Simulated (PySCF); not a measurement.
## Run report: C$_{6}$H$_{14}$BNSi, NMR shielding calculation

System: C$_{6}$H$_{14}$BNSi.
Method: GIAO PBE0/pcSseg-1 NMR shielding, non-relativistic, gas phase (PySCF 2.14.0).

The geometry comes from this level: GFN2-xTB. It belongs to a series of runs on one base structure; here: SiH2 inserted into a B-N bond. Figures and captions count atoms from 1; the log counts them from 0 in places.

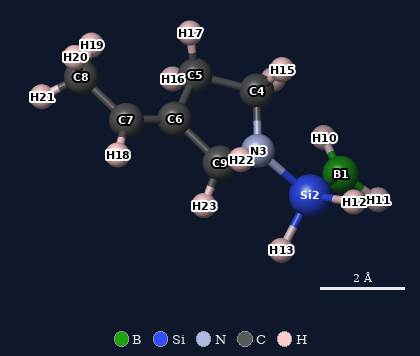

Fig. 1: The structure (ball-and-stick view, seen at a tilt; atoms are numbered from 1 in the order of the input). Bond lengths as drawn: B–H 1.17 Å, B–Si 1.95 Å, C–C 1.32 to 1.53 Å, C–H 1.08 to 1.10 Å, C–N 1.44 Å, H–Si 1.48 to 1.49 Å and N–Si 1.72 Å.

Input file:
```
{"job": {"kind": "nmr", "xc": "PBE0", "basis": "pcSseg-1"}, "charge": 0, "multiplicity": 1}
B      3.852777     1.062129    -0.568636
Si     2.809802    -0.505653    -0.056688
N      1.127922    -0.154863     0.047547
C      0.536986     1.058039     0.558829
C     -0.887622     1.044487    -0.004760
C     -1.190767    -0.427229    -0.111665
C     -2.360139    -0.993047    -0.363341
C     -3.650033    -0.272233    -0.587337
C      0.103021    -1.168728     0.114975
H      3.395489     2.099502    -0.854946
H      5.018058     0.975197    -0.624639
H      3.302628    -1.157740     1.192247
H      2.838712    -1.611181    -1.040165
H      1.115321     1.928354     0.249804
H      0.493450     1.045623     1.660059
H     -0.911423     1.501537    -0.996905
H     -1.590969     1.573024     0.637987
H     -2.420666    -2.072822    -0.413534
H     -3.510227     0.804496    -0.590095
H     -4.365943    -0.531767     0.193116
H     -4.083390    -0.570661    -1.541578
H      0.084204    -1.658883     1.102714
H      0.288055    -1.940597    -0.633790
```

The first line tells a small driver script what to run in PySCF; the rest is the geometry in Å.

Run as:
```bash
OMP_NUM_THREADS=1 python <driver script> task.json out
```

Log:
```
coarse grid: 18968 points
cycle   1  E = -605.4358333370  dE =  1.015e+00  |g| = 4.366e-01  |ddm| = 4.351e+00
cycle   2  E = -605.4181708344  dE =  1.766e-02  |g| = 5.319e-01  |ddm| = 1.117e+00
cycle   3  E = -605.4860581757  dE = -6.789e-02  |g| = 9.268e-02  |ddm| = 7.014e-01
cycle   4  E = -605.4875528815  dE = -1.495e-03  |g| = 3.686e-02  |ddm| = 1.199e-01
cycle   5  E = -605.4878543169  dE = -3.014e-04  |g| = 1.063e-02  |ddm| = 4.540e-02
cycle   6  E = -605.4878769575  dE = -2.264e-05  |g| = 5.086e-03  |ddm| = 1.257e-02
cycle   7  E = -605.4878830806  dE = -6.123e-06  |g| = 4.684e-04  |ddm| = 4.758e-03
final grid: 176584 points
cycle   8  E = -605.5391365849  dE = -5.300e-05  |g| = 8.955e-03  |ddm| = 4.052e-02
cycle   9  E = -605.5391272985  dE =  9.286e-06  |g| = 1.098e-02  |ddm| = 2.139e-02
cycle  10  E = -605.5391575160  dE = -3.022e-05  |g| = 1.755e-03  |ddm| = 1.284e-02
cycle  11  E = -605.5391582289  dE = -7.130e-07  |g| = 3.858e-04  |ddm| = 1.963e-03
cycle  12  E = -605.5391582635  dE = -3.460e-08  |g| = 9.455e-05  |ddm| = 3.905e-04
cycle  13  E = -605.5391582654  dE = -1.867e-09  |g| = 4.478e-05  |ddm| = 1.165e-04
cycle  14  E = -605.5391582658  dE = -4.275e-10  |g| = 8.679e-06  |ddm| = 5.123e-05
```

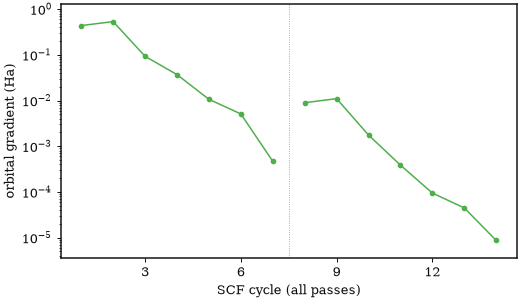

Fig. 2: Convergence of the self-consistent field: orbital gradient against the SCF cycle. The dotted line marks the change from a coarse to the final integration grid. The first 7 cycles use a coarse grid, the final grid takes over at cycle 8, and the field converges after 14 cycles in all.

```
converged SCF energy = -605.5391582658

GIAO shielding tensors (ppm)
atom      isotropic    diamagn.    paramagn.     s11        s22        s33       span
  0 B      -19.418     198.076    -217.493   -148.667    -58.149    148.563    297.229
  1 Si     401.238     882.285    -481.048    333.280    374.978    495.454    162.174
  2 N      232.152     330.550     -98.399    179.326    254.301    262.828     83.502
  3 C      134.969     246.423    -111.454    105.173    130.551    169.182     64.009
  4 C      152.502     248.497     -95.994    137.693    157.625    162.189     24.496
  5 C       37.656     263.150    -225.494    -64.772     62.428    115.311    180.082
  6 C       65.144     252.275    -187.131    -41.874     78.282    159.024    200.899
  7 C      167.777     247.326     -79.549    154.974    164.528    183.828     28.853
  8 C      127.754     245.519    -117.765     97.848    123.980    161.435     63.588
  9 H       20.642      30.523      -9.881      5.918     27.403     28.606     22.688
 10 H       20.995      28.881      -7.886      8.052     26.293     28.641     20.589
 11 H       26.375      28.840      -2.465     22.152     24.177     32.796     10.644
 12 H       26.500      29.782      -3.282     22.314     25.396     31.789      9.475
 13 H       27.858      31.897      -4.039     22.904     26.420     34.249     11.345
 14 H       28.808      31.077      -2.269     23.002     28.116     35.307     12.306
 15 H       29.144      31.654      -2.510     24.077     28.215     35.140     11.063
 16 H       29.237      31.593      -2.356     24.413     28.706     34.591     10.178
 17 H       26.091      33.189      -7.097     22.764     25.301     30.209      7.445
 18 H       29.847      30.317      -0.470     25.122     31.237     33.183      8.062
 19 H       29.845      26.952       2.893     25.832     27.296     36.408     10.575
 20 H       29.841      27.021       2.820     25.803     27.363     36.355     10.552
 21 H       28.043      31.197      -3.154     22.636     28.003     33.489     10.853
 22 H       27.894      32.482      -4.588     23.228     27.936     32.518      9.290
```

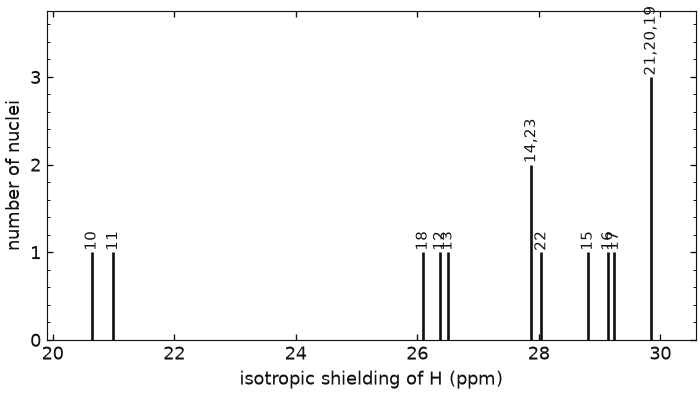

Fig. 3: Isotropic shieldings of the hydrogen nuclei in this fixed geometry, labelled by atom number; shielding grows to the right, so chemical shift grows to the left. The least shielded is H10 (20.6 ppm), the most shielded H19 (29.8 ppm).

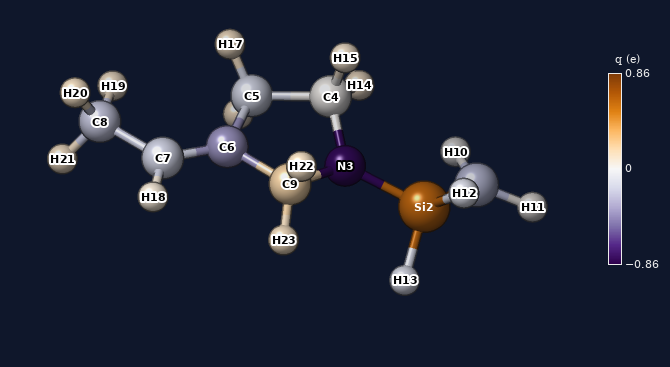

Fig. 4: Mulliken charges, as the colour of each atom (ball-and-stick view, seen at a tilt; atoms are numbered from 1 in the order of the input). By element: B −0.22, Si +0.62, N −0.82, C −0.40 to +0.19 and H −0.10 to +0.14 e.

Key numbers:

```csv
quantity,value
outcome,converged
total energy,−605.539158 hartree
HOMO,−6.10 eV
LUMO,−2.49 eV
dipole moment,0.97 D
"isotropic shielding, B",−19.4 ppm
"isotropic shielding, Si",401.2 ppm
"isotropic shielding, N",232.2 ppm
"isotropic shielding, C",37.7 to 167.8 ppm
"isotropic shielding, H",20.6 to 29.8 ppm
hardware,"1 CPU thread, shared host"
wall time,65 s
peak memory,1.1 GiB
```

Hardware: one thread of Arm Neoverse V1. The machine was shared with other jobs.
